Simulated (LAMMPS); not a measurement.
# From melt to solid: 62SiO₂–21K₂O–18CaO (mol %) glass

110 atoms are held at 4000 K as a melt and then, over the shaded 370 ps, cooled to 300 K at 10 K/ps at fixed volume, with the pair potential of Pedone and co-workers (2006) in LAMMPS; after 10 ps more at zero pressure the cell has 2.59 g/cm³. Dots are single snapshots, and so few atoms make the temperature jump about.

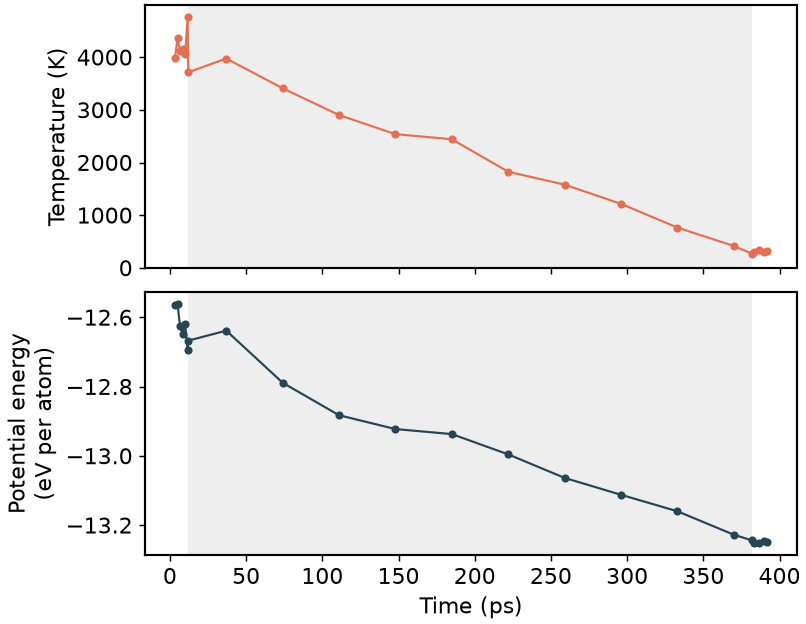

From the melt to the end the potential energy falls by 0.61 eV per atom. Atoms that swing about fixed places lose 3/2 k_B of it for each kelvin, 0.50 eV from the mean 4196 K of the melt to 322 K; the other 0.11 eV goes with the change of structure, and with the wider swings of a melt. 10 K/ps is 1 × 10¹³ K/s, many orders of magnitude faster than glass is made in practice.

Values given without a source come from calculations.

Cost of the run (LAMMPS, preparing the cell, K16Ca7Si24O63, 110 atoms): 77 s of wall time on 1 thread of Arm Neoverse V2, shared host.
